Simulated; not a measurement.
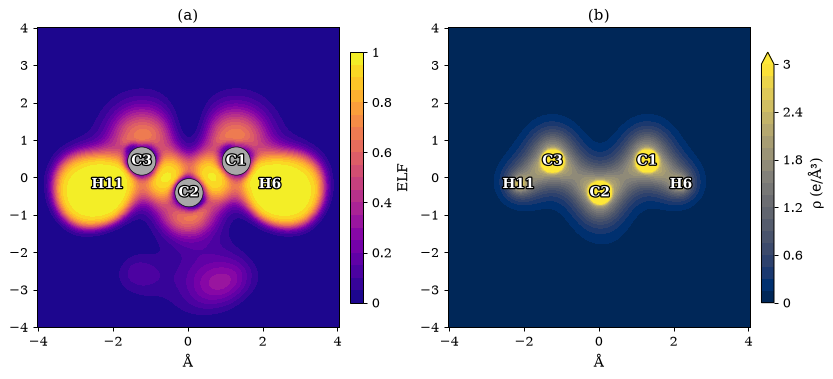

C$_{3}$H$_{8}$S. (a) electron localisation function; (b) electron density on the plane of atoms C1, C2 and C3. Grey discs cover the atomic cores in the ELF map.

Geometry: PBE0-D3(BJ)/def2-SVP.

The calculation used isolated molecule in a Gaussian basis; Kohn-Sham density functional theory, functional PBE0.

The calculation's input:

```
basis:
  gaussian: {orbitals: def2-TZVPD}
crystal:
  periodic: [false, false, false]
  atoms:
    - symbol: C
      position_ang: [-2.193546, 0.372003, -1.326972]
    - symbol: C
      position_ang: [-1.260374, 0.245854, -0.132454]
    - symbol: C
      position_ang: [-1.298998, -1.140081, 0.487566]
    - symbol: S
      position_ang: [0.422118, 0.687530, -0.717915]
    - symbol: H
      position_ang: [-3.228736, 0.150979, -1.023989]
    - symbol: H
      position_ang: [-2.169607, 1.386297, -1.751967]
    - symbol: H
      position_ang: [-1.912779, -0.339341, -2.120163]
    - symbol: H
      position_ang: [-1.547622, 0.996736, 0.621709]
    - symbol: H
      position_ang: [-0.987089, -1.901134, -0.244198]
    - symbol: H
      position_ang: [-2.320157, -1.381304, 0.827073]
    - symbol: H
      position_ang: [-0.629816, -1.214002, 1.358074]
    - symbol: H
      position_ang: [1.042263, 0.563243, 0.475354]
output: {forces: true, orbitals: {seedname: orbitals}}
hamiltonian: {xc: {name: PBE0}}
```

Command:

```sh
dft run input.yaml --threads 2 --pin off --max-ram 5220MiB --events-out events.jsonl --progress --plain --runs-dir runs
```

Q: What do the fields say about this system?

A:
- The plane passes through C and H nuclei.
- C–C (1.52 Å): the density is about 1.7 e/Å³ at the midpoint; the ELF peaks at about 0.95 between the atoms, as expected for a shared electron pair.
- C–H (1.10 Å): ρ at the midpoint is about 2 e/Å³; the ELF climbs to about 1 towards the hydrogen, as it does in any bond to H: a covalent bond by its length.

The run behind this (12 atoms in its input) needed 14 s (wall time) on 2 threads of Intel Xeon Platinum 8259CL (Skylake/Cascade Lake). The host was shared, and the program was a development build.
